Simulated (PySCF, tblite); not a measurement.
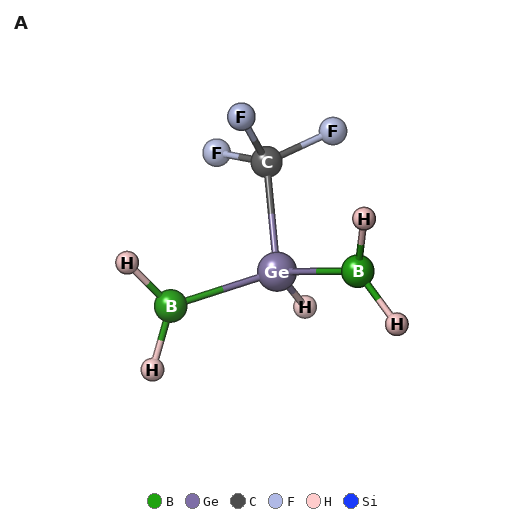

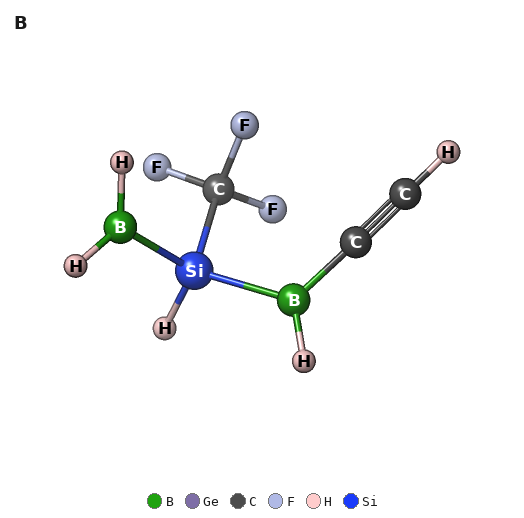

Two related species, optimised with GFN2-xTB; properties computed with PySCF 2.14.0. Both: charge 0, singlet.

Question: Identify both.

Answer: A is CH5B2F3Ge, B is C3H5B2F3Si (B[Si@H](BC#C)C(F)(F)F).

Compare them. With B3LYP/def2-SVPD: dipole moment (D), HOMO–LUMO gap (eV), HOMO energy (Kohn–Sham orbital) (eV), lowest vertical singlet excitation (eV), mean static polarisability (bohr³).

```
                               quantity      A      B
                      dipole moment (D)   3.11   2.69
                     HOMO–LUMO gap (eV)   5.11   4.23
   HOMO energy (Kohn–Sham orbital) (eV)  −8.54  −7.84
lowest vertical singlet excitation (eV)   4.05   3.10
     mean static polarisability (bohr³)   76.1   96.1
```

Each is one conformer, and GFN2-xTB frequency runs at these geometries show minima.

The geometry is semi-empirical. Around B, Ge, Si such bond lengths and angles can be off by a tenth of an ångström or more and by several degrees, and values that hang on the shape move with them.

Wall times with 12 to 14 atoms in the input: TDDFT B3LYP/def2-SVPD in PySCF (2 runs), 59 to 94 s each. They ran on one thread of Arm Neoverse N1. The times give a sense of scale. The hosts were shared with other jobs, which can slow a run.
